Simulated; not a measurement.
# BPNH5F2: molecular dynamics (part 1 of 3)

- system: BPNH5F2
- method: RKS BHLYP/def2-mTZVP

It belongs to a series of runs on one base structure; here: dynamics from the highest image of the converged band.

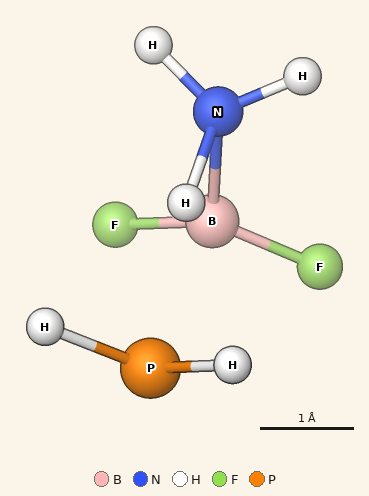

*The input geometry (ball-and-stick view, seen at an oblique angle).*

Bond lengths as drawn: B–F 1.32 Å, B–N 1.51 Å, H–N 1.01 to 1.28 Å and H–P 1.41 Å.

### Input
```yaml
crystal:
  periodic: [false, false, false]
  atoms:
    - { symbol: B, position_ang: [-0.045937, 0.054438, 0.271133] }
    - { symbol: "N", position_ang: [-0.043515, -0.17413, 1.766556] }
    - { symbol: H, position_ang: [-0.803427, -0.71432, 2.147679] }
    - { symbol: H, position_ang: [0.839199, -0.398116, 2.196507] }
    - { symbol: F, position_ang: [1.140071, 0.057577, -0.310497] }
    - { symbol: F, position_ang: [-1.111685, -0.381173, -0.375865] }
    - { symbol: P, position_ang: [-0.523068, 2.480454, 0.477203] }
    - { symbol: H, position_ang: [-1.66268, 2.729586, 1.272475] }
    - { symbol: H, position_ang: [0.40119, 3.129586, 1.324067] }
    - { symbol: H, position_ang: [-0.280849, 1.074401, 1.627338] }
basis:
  gaussian: { orbitals: def2-mTZVP }
hamiltonian:
  xc: { name: BHLYP }
md:
  timestep: 0.5
  n_steps: 200
  ensemble: nve
  temperature: 300.0
  initial_velocities: maxwell_boltzmann
  seed: 2926
```

Run as:
```bash
dft run input.yaml --threads 4 --pin off --max-ram 5120MiB --backend cpu --events-out ev --progress --plain --runs-dir out
```

### What the program printed
```
Engine: dft, aarch64-unknown-linux-gnu
Functional definition: BHLYP
  parameter a = 0.5
  exchange = (1 - a)*b88_x + a*exact_x
  correlation = lyp_c
1079 factors; integrals over basis functions are off by at most 7.0e-4 eV
mean field evaluation 1: about -16967.2650 eV, gradient 5.4e1 eV
mean field evaluation 2: about -16967.5857 eV, gradient 5.3e1 eV
mean field evaluation 4: about -16971.9215 eV, gradient 1.3e0 eV
mean field evaluation 8: about -16972.0282 eV, gradient 4.6e-2 eV
mean field evaluation 16: about -16972.0282 eV, gradient 2.0e-5 eV
mean field -16972.02816282 eV, -623.7105309299 hartree, gradient 2.0e-5 eV, S^2 0.000000; 0 other end points of the search recorded, 0 dependent functions left out
the calculation of the forces begins
reference -16972.02833766 eV, -623.7105373550 hartree; 25, 25 occupied and 88, 88 virtual orbitals, 1079 factors
md step     0: t =     0.00 fs  T =   300.0 K  F+E_penalty+E_count = -16972.02816282 eV  E_kin = 0.310224 eV  conserved = -16971.71793883 eV  (27 SCF iters)
these checks for a lower state are left out or cut short: starts, cluster_reference, orbital_swaps, neighbouring_geometries, increment
1079 factors; integrals over basis functions are off by at most 6.9e-4 eV
mean field -16972.02482275 eV, -623.7104081843 hartree, gradient 1.8e-5 eV, S^2 0.000000; 0 other end points of the search recorded, 0 dependent functions left out
the calculation of the forces begins
reference -16972.02499755 eV, -623.7104146083 hartree; 25, 25 occupied and 88, 88 virtual orbitals, 1079 factors
md step     1: t =     0.50 fs  T =   296.8 K  F+E_penalty+E_count = -16972.02482275 eV  E_kin = 0.306948 eV  conserved = -16971.71787456 eV  (27 SCF iters)
[... from here on the SCF iterations and repeated set-up lines of each step are left out, up to the last step ...]
md step     2: t =     1.00 fs  T =   288.0 K  F+E_penalty+E_count = -16972.01558805 eV  E_kin = 0.297847 eV  conserved = -16971.71774149 eV  (26 SCF iters)
md step     3: t =     1.50 fs  T =   275.5 K  F+E_penalty+E_count = -16972.00246734 eV  E_kin = 0.284873 eV  conserved = -16971.71759460 eV  (27 SCF iters)
md step     4: t =     2.00 fs  T =   261.3 K  F+E_penalty+E_count = -16971.98770373 eV  E_kin = 0.270213 eV  conserved = -16971.71749102 eV  (26 SCF iters)
md step     5: t =     2.50 fs  T =   247.0 K  F+E_penalty+E_count = -16971.97290261 eV  E_kin = 0.255442 eV  conserved = -16971.71746030 eV  (27 SCF iters)
md step     6: t =     3.00 fs  T =   233.1 K  F+E_penalty+E_count = -16971.95857094 eV  E_kin = 0.241079 eV  conserved = -16971.71749150 eV  (26 SCF iters)
md step     7: t =     3.50 fs  T =   219.3 K  F+E_penalty+E_count = -16971.94427590 eV  E_kin = 0.226734 eV  conserved = -16971.71754237 eV  (26 SCF iters)
md step     8: t =     4.00 fs  T =   204.7 K  F+E_penalty+E_count = -16971.92928654 eV  E_kin = 0.211723 eV  conserved = -16971.71756364 eV  (26 SCF iters)
md step     9: t =     4.50 fs  T =   189.4 K  F+E_penalty+E_count = -16971.91332836 eV  E_kin = 0.195805 eV  conserved = -16971.71752352 eV  (26 SCF iters)
md step    10: t =     5.00 fs  T =   173.7 K  F+E_penalty+E_count = -16971.89707700 eV  E_kin = 0.179657 eV  conserved = -16971.71742010 eV  (27 SCF iters)
md step    11: t =     5.50 fs  T =   159.5 K  F+E_penalty+E_count = -16971.88218799 eV  E_kin = 0.164907 eV  conserved = -16971.71728084 eV  (26 SCF iters)
md step    12: t =     6.00 fs  T =   148.6 K  F+E_penalty+E_count = -16971.87086630 eV  E_kin = 0.153715 eV  conserved = -16971.71715100 eV  (26 SCF iters)
md step    13: t =     6.50 fs  T =   143.2 K  F+E_penalty+E_count = -16971.86516008 eV  E_kin = 0.148086 eV  conserved = -16971.71707415 eV  (26 SCF iters)
md step    14: t =     7.00 fs  T =   144.3 K  F+E_penalty+E_count = -16971.86628823 eV  E_kin = 0.149217 eV  conserved = -16971.71707085 eV  (26 SCF iters)
md step    15: t =     7.50 fs  T =   152.0 K  F+E_penalty+E_count = -16971.87433195 eV  E_kin = 0.157206 eV  conserved = -16971.71712609 eV  (27 SCF iters)
md step    16: t =     8.00 fs  T =   165.6 K  F+E_penalty+E_count = -16971.88847996 eV  E_kin = 0.171286 eV  conserved = -16971.71719428 eV  (26 SCF iters)
md step    17: t =     8.50 fs  T =   184.2 K  F+E_penalty+E_count = -16971.90774696 eV  E_kin = 0.190525 eV  conserved = -16971.71722181 eV  (33 SCF iters)
md step    18: t =     9.00 fs  T =   207.6 K  F+E_penalty+E_count = -16971.93181709 eV  E_kin = 0.214640 eV  conserved = -16971.71717708 eV  (33 SCF iters)
md step    19: t =     9.50 fs  T =   236.4 K  F+E_penalty+E_count = -16971.96154701 eV  E_kin = 0.244471 eV  conserved = -16971.71707578 eV  (29 SCF iters)
md step    20: t =    10.00 fs  T =   272.5 K  F+E_penalty+E_count = -16971.99874895 eV  E_kin = 0.281760 eV  conserved = -16971.71698876 eV  (32 SCF iters)
md step    21: t =    10.50 fs  T =   317.3 K  F+E_penalty+E_count = -16972.04514401 eV  E_kin = 0.328117 eV  conserved = -16971.71702701 eV  (32 SCF iters)
md step    22: t =    11.00 fs  T =   370.8 K  F+E_penalty+E_count = -16972.10073268 eV  E_kin = 0.383426 eV  conserved = -16971.71730695 eV  (32 SCF iters)
md step    23: t =    11.50 fs  T =   429.6 K  F+E_penalty+E_count = -16972.16213179 eV  E_kin = 0.444226 eV  conserved = -16971.71790550 eV  (32 SCF iters)
md step    24: t =    12.00 fs  T =   486.2 K  F+E_penalty+E_count = -16972.22156689 eV  E_kin = 0.502753 eV  conserved = -16971.71881412 eV  (32 SCF iters)
md step    25: t =    12.50 fs  T =   529.3 K  F+E_penalty+E_count = -16972.26722820 eV  E_kin = 0.547344 eV  conserved = -16971.71988446 eV  (32 SCF iters)
md step    26: t =    13.00 fs  T =   546.4 K  F+E_penalty+E_count = -16972.28576993 eV  E_kin = 0.564999 eV  conserved = -16971.72077094 eV  (32 SCF iters)
md step    27: t =    13.50 fs  T =   528.7 K  F+E_penalty+E_count = -16972.26766956 eV  E_kin = 0.546733 eV  conserved = -16971.72093624 eV  (32 SCF iters)
md step    28: t =    14.00 fs  T =   478.9 K  F+E_penalty+E_count = -16972.21504950 eV  E_kin = 0.495176 eV  conserved = -16971.71987393 eV  (32 SCF iters)
md step    29: t =    14.50 fs  T =   416.5 K  F+E_penalty+E_count = -16972.14835740 eV  E_kin = 0.430736 eV  conserved = -16971.71762146 eV  (31 SCF iters)
md step    30: t =    15.00 fs  T =   376.5 K  F+E_penalty+E_count = -16972.10449584 eV  E_kin = 0.389285 eV  conserved = -16971.71521099 eV  (32 SCF iters)
md step    31: t =    15.50 fs  T =   393.1 K  F+E_penalty+E_count = -16972.12079527 eV  E_kin = 0.406546 eV  conserved = -16971.71424933 eV  (26 SCF iters)
md step    32: t =    16.00 fs  T =   479.8 K  F+E_penalty+E_count = -16972.21173167 eV  E_kin = 0.496193 eV  conserved = -16971.71553884 eV  (26 SCF iters)
md step    33: t =    16.50 fs  T =   618.4 K  F+E_penalty+E_count = -16972.35766480 eV  E_kin = 0.639428 eV  conserved = -16971.71823650 eV  (32 SCF iters)
md step    34: t =    17.00 fs  T =   770.0 K  F+E_penalty+E_count = -16972.51691275 eV  E_kin = 0.796219 eV  conserved = -16971.72069358 eV  (31 SCF iters)
md step    35: t =    17.50 fs  T =   897.4 K  F+E_penalty+E_count = -16972.64980569 eV  E_kin = 0.927955 eV  conserved = -16971.72185028 eV  (31 SCF iters)
md step    36: t =    18.00 fs  T =   980.1 K  F+E_penalty+E_count = -16972.73519935 eV  E_kin = 1.013530 eV  conserved = -16971.72166957 eV  (30 SCF iters)
md step    37: t =    18.50 fs  T =  1017.0 K  F+E_penalty+E_count = -16972.77231405 eV  E_kin = 1.051627 eV  conserved = -16971.72068679 eV  (31 SCF iters)
md step    38: t =    19.00 fs  T =  1019.3 K  F+E_penalty+E_count = -16972.77351424 eV  E_kin = 1.054035 eV  conserved = -16971.71947915 eV  (27 SCF iters)
md step    39: t =    19.50 fs  T =  1003.1 K  F+E_penalty+E_count = -16972.75573302 eV  E_kin = 1.037314 eV  conserved = -16971.71841898 eV  (31 SCF iters)
md step    40: t =    20.00 fs  T =   983.4 K  F+E_penalty+E_count = -16972.73455783 eV  E_kin = 1.016904 eV  conserved = -16971.71765401 eV  (31 SCF iters)
md step    41: t =    20.50 fs  T =   971.3 K  F+E_penalty+E_count = -16972.72162150 eV  E_kin = 1.004447 eV  conserved = -16971.71717459 eV  (31 SCF iters)
md step    42: t =    21.00 fs  T =   974.3 K  F+E_penalty+E_count = -16972.72443849 eV  E_kin = 1.007540 eV  conserved = -16971.71689872 eV  (32 SCF iters)
md step    43: t =    21.50 fs  T =   996.7 K  F+E_penalty+E_count = -16972.74745584 eV  E_kin = 1.030713 eV  conserved = -16971.71674313 eV  (32 SCF iters)
md step    44: t =    22.00 fs  T =  1041.1 K  F+E_penalty+E_count = -16972.79322485 eV  E_kin = 1.076555 eV  conserved = -16971.71666980 eV  (33 SCF iters)
md step    45: t =    22.50 fs  T =  1108.5 K  F+E_penalty+E_count = -16972.86295804 eV  E_kin = 1.146255 eV  conserved = -16971.71670278 eV  (32 SCF iters)
md step    46: t =    23.00 fs  T =  1198.4 K  F+E_penalty+E_count = -16972.95618105 eV  E_kin = 1.239262 eV  conserved = -16971.71691896 eV  (32 SCF iters)
md step    47: t =    23.50 fs  T =  1307.6 K  F+E_penalty+E_count = -16973.06960188 eV  E_kin = 1.352185 eV  conserved = -16971.71741718 eV  (32 SCF iters)
md step    48: t =    24.00 fs  T =  1428.7 K  F+E_penalty+E_count = -16973.19567960 eV  E_kin = 1.477413 eV  conserved = -16971.71826618 eV  (31 SCF iters)
md step    49: t =    24.50 fs  T =  1549.5 K  F+E_penalty+E_count = -16973.32170207 eV  E_kin = 1.602264 eV  conserved = -16971.71943824 eV  (31 SCF iters)
md step    50: t =    25.00 fs  T =  1653.3 K  F+E_penalty+E_count = -16973.43040575 eV  E_kin = 1.709666 eV  conserved = -16971.72073945 eV  (31 SCF iters)
md step    51: t =    25.50 fs  T =  1722.7 K  F+E_penalty+E_count = -16973.50316721 eV  E_kin = 1.781400 eV  conserved = -16971.72176672 eV  (31 SCF iters)
md step    52: t =    26.00 fs  T =  1744.9 K  F+E_penalty+E_count = -16973.52628763 eV  E_kin = 1.804329 eV  conserved = -16971.72195886 eV  (31 SCF iters)
md step    53: t =    26.50 fs  T =  1719.9 K  F+E_penalty+E_count = -16973.49932617 eV  E_kin = 1.778479 eV  conserved = -16971.72084717 eV  (31 SCF iters)
md step    54: t =    27.00 fs  T =  1666.2 K  F+E_penalty+E_count = -16973.44149221 eV  E_kin = 1.722973 eV  conserved = -16971.71851958 eV  (31 SCF iters)
md step    55: t =    27.50 fs  T =  1618.2 K  F+E_penalty+E_count = -16973.38933799 eV  E_kin = 1.673353 eV  conserved = -16971.71598490 eV  (31 SCF iters)
md step    56: t =    28.00 fs  T =  1611.6 K  F+E_penalty+E_count = -16973.38131149 eV  E_kin = 1.666561 eV  conserved = -16971.71475062 eV  (27 SCF iters)
md step    57: t =    28.50 fs  T =  1663.6 K  F+E_penalty+E_count = -16973.43591705 eV  E_kin = 1.720313 eV  conserved = -16971.71560416 eV  (31 SCF iters)
md step    58: t =    29.00 fs  T =  1762.5 K  F+E_penalty+E_count = -16973.54045917 eV  E_kin = 1.822575 eV  conserved = -16971.71788440 eV  (31 SCF iters)
md step    59: t =    29.50 fs  T =  1876.1 K  F+E_penalty+E_count = -16973.66025485 eV  E_kin = 1.940088 eV  conserved = -16971.72016670 eV  (31 SCF iters)
md step    60: t =    30.00 fs  T =  1970.6 K  F+E_penalty+E_count = -16973.75916375 eV  E_kin = 2.037717 eV  conserved = -16971.72144697 eV  (31 SCF iters)
md step    61: t =    30.50 fs  T =  2024.4 K  F+E_penalty+E_count = -16973.81498279 eV  E_kin = 2.093417 eV  conserved = -16971.72156562 eV  (31 SCF iters)
md step    62: t =    31.00 fs  T =  2032.8 K  F+E_penalty+E_count = -16973.82291150 eV  E_kin = 2.102027 eV  conserved = -16971.72088483 eV  (31 SCF iters)
md step    63: t =    31.50 fs  T =  2002.8 K  F+E_penalty+E_count = -16973.79092232 eV  E_kin = 2.071061 eV  conserved = -16971.71986144 eV  (31 SCF iters)
md step    64: t =    32.00 fs  T =  1947.9 K  F+E_penalty+E_count = -16973.73310850 eV  E_kin = 2.014273 eV  conserved = -16971.71883556 eV  (31 SCF iters)
md step    65: t =    32.50 fs  T =  1882.2 K  F+E_penalty+E_count = -16973.66438469 eV  E_kin = 1.946385 eV  conserved = -16971.71799948 eV  (31 SCF iters)
md step    66: t =    33.00 fs  T =  1817.9 K  F+E_penalty+E_count = -16973.59729360 eV  E_kin = 1.879865 eV  conserved = -16971.71742831 eV  (31 SCF iters)
md step    67: t =    33.50 fs  T =  1763.4 K  F+E_penalty+E_count = -16973.54061909 eV  E_kin = 1.823506 eV  conserved = -16971.71711332 eV  (31 SCF iters)
md step    68: t =    34.00 fs  T =  1723.6 K  F+E_penalty+E_count = -16973.49934922 eV  E_kin = 1.782358 eV  conserved = -16971.71699121 eV  (32 SCF iters)
md step    69: t =    34.50 fs  T =  1700.6 K  F+E_penalty+E_count = -16973.47553576 eV  E_kin = 1.758559 eV  conserved = -16971.71697644 eV  (32 SCF iters)
md step    70: t =    35.00 fs  T =  1694.8 K  F+E_penalty+E_count = -16973.46954428 eV  E_kin = 1.752550 eV  conserved = -16971.71699418 eV  (31 SCF iters)
md step    71: t =    35.50 fs  T =  1706.0 K  F+E_penalty+E_count = -16973.48116562 eV  E_kin = 1.764156 eV  conserved = -16971.71700917 eV  (32 SCF iters)
md step    72: t =    36.00 fs  T =  1734.0 K  F+E_penalty+E_count = -16973.51014054 eV  E_kin = 1.793100 eV  conserved = -16971.71704040 eV  (32 SCF iters)
md step    73: t =    36.50 fs  T =  1778.1 K  F+E_penalty+E_count = -16973.55586794 eV  E_kin = 1.838712 eV  conserved = -16971.71715588 eV  (32 SCF iters)
md step    74: t =    37.00 fs  T =  1836.4 K  F+E_penalty+E_count = -16973.61638998 eV  E_kin = 1.898946 eV  conserved = -16971.71744384 eV  (28 SCF iters)
md step    75: t =    37.50 fs  T =  1904.2 K  F+E_penalty+E_count = -16973.68710647 eV  E_kin = 1.969139 eV  conserved = -16971.71796791 eV  (31 SCF iters)
md step    76: t =    38.00 fs  T =  1973.9 K  F+E_penalty+E_count = -16973.75990644 eV  E_kin = 2.041182 eV  conserved = -16971.71872457 eV  (31 SCF iters)
md step    77: t =    38.50 fs  T =  2034.4 K  F+E_penalty+E_count = -16973.82336308 eV  E_kin = 2.103745 eV  conserved = -16971.71961784 eV  (31 SCF iters)
md step    78: t =    39.00 fs  T =  2073.3 K  F+E_penalty+E_count = -16973.86438170 eV  E_kin = 2.143935 eV  conserved = -16971.72044708 eV  (31 SCF iters)
md step    79: t =    39.50 fs  T =  2079.7 K  F+E_penalty+E_count = -16973.87144374 eV  E_kin = 2.150537 eV  conserved = -16971.72090663 eV  (31 SCF iters)
md step    80: t =    40.00 fs  T =  2048.8 K  F+E_penalty+E_count = -16973.83931198 eV  E_kin = 2.118672 eV  conserved = -16971.72064012 eV  (31 SCF iters)
md step    81: t =    40.50 fs  T =  1987.1 K  F+E_penalty+E_count = -16973.77420084 eV  E_kin = 2.054785 eV  conserved = -16971.71941612 eV  (31 SCF iters)
md step    82: t =    41.00 fs  T =  1913.9 K  F+E_penalty+E_count = -16973.69660905 eV  E_kin = 1.979165 eV  conserved = -16971.71744362 eV  (31 SCF iters)
md step    83: t =    41.50 fs  T =  1858.6 K  F+E_penalty+E_count = -16973.63744620 eV  E_kin = 1.921897 eV  conserved = -16971.71554943 eV  (31 SCF iters)
md step    84: t =    42.00 fs  T =  1847.7 K  F+E_penalty+E_count = -16973.62546561 eV  E_kin = 1.910656 eV  conserved = -16971.71480972 eV  (31 SCF iters)
md step    85: t =    42.50 fs  T =  1891.5 K  F+E_penalty+E_count = -16973.67170721 eV  E_kin = 1.955997 eV  conserved = -16971.71571062 eV  (31 SCF iters)
md step    86: t =    43.00 fs  T =  1977.5 K  F+E_penalty+E_count = -16973.76263360 eV  E_kin = 2.044941 eV  conserved = -16971.71769242 eV  (31 SCF iters)
md step    87: t =    43.50 fs  T =  2077.6 K  F+E_penalty+E_count = -16973.86810273 eV  E_kin = 2.148455 eV  conserved = -16971.71964730 eV  (31 SCF iters)
md step    88: t =    44.00 fs  T =  2162.9 K  F+E_penalty+E_count = -16973.95741611 eV  E_kin = 2.236647 eV  conserved = -16971.72076958 eV  (30 SCF iters)
md step    89: t =    44.50 fs  T =  2215.2 K  F+E_penalty+E_count = -16974.01157678 eV  E_kin = 2.290670 eV  conserved = -16971.72090707 eV  (31 SCF iters)
md step    90: t =    45.00 fs  T =  2229.9 K  F+E_penalty+E_count = -16974.02627917 eV  E_kin = 2.305919 eV  conserved = -16971.72035986 eV  (31 SCF iters)
md step    91: t =    45.50 fs  T =  2213.0 K  F+E_penalty+E_count = -16974.00799521 eV  E_kin = 2.288455 eV  conserved = -16971.71954056 eV  (31 SCF iters)
md step    92: t =    46.00 fs  T =  2175.1 K  F+E_penalty+E_count = -16973.96796882 eV  E_kin = 2.249206 eV  conserved = -16971.71876236 eV  (31 SCF iters)
md step    93: t =    46.50 fs  T =  2126.8 K  F+E_penalty+E_count = -16973.91741475 eV  E_kin = 2.199240 eV  conserved = -16971.71817428 eV  (27 SCF iters)
md step    94: t =    47.00 fs  T =  2076.5 K  F+E_penalty+E_count = -16973.86507822 eV  E_kin = 2.147292 eV  conserved = -16971.71778639 eV  (31 SCF iters)
md step    95: t =    47.50 fs  T =  2030.2 K  F+E_penalty+E_count = -16973.81689979 eV  E_kin = 2.099367 eV  conserved = -16971.71753302 eV  (31 SCF iters)
md step    96: t =    48.00 fs  T =  1991.7 K  F+E_penalty+E_count = -16973.77687965 eV  E_kin = 2.059542 eV  conserved = -16971.71733762 eV  (31 SCF iters)
md step    97: t =    48.50 fs  T =  1964.1 K  F+E_penalty+E_count = -16973.74816229 eV  E_kin = 2.031007 eV  conserved = -16971.71715536 eV  (30 SCF iters)
md step    98: t =    49.00 fs  T =  1950.2 K  F+E_penalty+E_count = -16973.73367333 eV  E_kin = 2.016686 eV  conserved = -16971.71698743 eV  (31 SCF iters)
md step    99: t =    49.50 fs  T =  1952.6 K  F+E_penalty+E_count = -16973.73606855 eV  E_kin = 2.019195 eV  conserved = -16971.71687371 eV  (31 SCF iters)
md step   100: t =    50.00 fs  T =  1973.0 K  F+E_penalty+E_count = -16973.75709874 eV  E_kin = 2.040226 eV  conserved = -16971.71687286 eV  (31 SCF iters)
md step   101: t =    50.50 fs  T =  2011.1 K  F+E_penalty+E_count = -16973.79670042 eV  E_kin = 2.079662 eV  conserved = -16971.71703844 eV  (30 SCF iters)
md step   102: t =    51.00 fs  T =  2064.4 K  F+E_penalty+E_count = -16973.85219137 eV  E_kin = 2.134793 eV  conserved = -16971.71739877 eV  (31 SCF iters)
md step   103: t =    51.50 fs  T =  2127.4 K  F+E_penalty+E_count = -16973.91788572 eV  E_kin = 2.199938 eV  conserved = -16971.71794789 eV  (31 SCF iters)
md step   104: t =    52.00 fs  T =  2191.9 K  F+E_penalty+E_count = -16973.98527184 eV  E_kin = 2.266625 eV  conserved = -16971.71864703 eV  (30 SCF iters)
md step   105: t =    52.50 fs  T =  2247.7 K  F+E_penalty+E_count = -16974.04373585 eV  E_kin = 2.324310 eV  conserved = -16971.71942537 eV  (31 SCF iters)
md step   106: t =    53.00 fs  T =  2283.8 K  F+E_penalty+E_count = -16974.08181113 eV  E_kin = 2.361644 eV  conserved = -16971.72016720 eV  (31 SCF iters)
md step   107: t =    53.50 fs  T =  2290.4 K  F+E_penalty+E_count = -16974.08911223 eV  E_kin = 2.368428 eV  conserved = -16971.72068471 eV  (31 SCF iters)
md step   108: t =    54.00 fs  T =  2261.5 K  F+E_penalty+E_count = -16974.05927832 eV  E_kin = 2.338571 eV  conserved = -16971.72070697 eV  (30 SCF iters)
```

The BHLYP/def2-mTZVP dynamics run behind this (10 atoms in its input) took 5.1 min of wall time on 4 threads of Arm Neoverse V2, with a peak memory of 0.23 GiB. The host was shared, and the program was a development build.
